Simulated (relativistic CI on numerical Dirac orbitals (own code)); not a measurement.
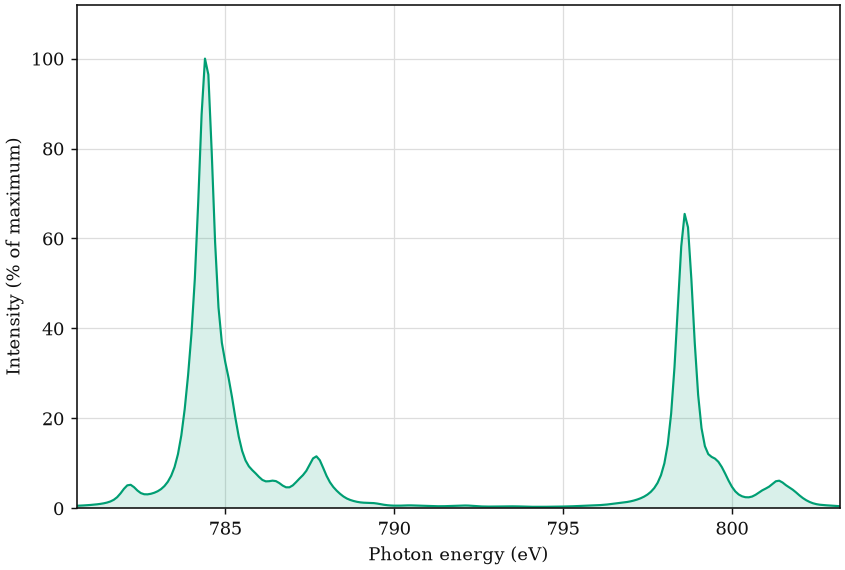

L₂,₃ X-ray absorption of Co³⁺, [Ar] 3d⁶, in a field of D3d symmetry with 10Dq = 28,350, Dσ = 360, Dτ = 20 cm⁻¹. Multiplet model: relativistic Dirac–Coulomb–Breit theory, one configuration a step, Slater integrals scaled by 0.8, 10 K, Voigt broadening (Lorentzian 0.4 eV, Gaussian 0.3 eV full widths), computed with a radial Dirac CI code.

Question: Give the peaks, the centroid and the ground-state spin.

Answer: The main maxima lie at 784.4 eV (100), 787.7 eV (12) and 798.6 eV (65), heights in % of the largest; the centroid is at 790.0 eV. The lower edge holds 0.64 of the intensity (branching ratio, edges parted at 794 eV, split at the minimum of the curve and uncertain by about 0.02), and the core spin-orbit splitting of the orbitals is 15.4 eV. The ground state has S = 0.01.

Known limits: free-ion energies, so absolute edge positions are off by a few eV from solids.
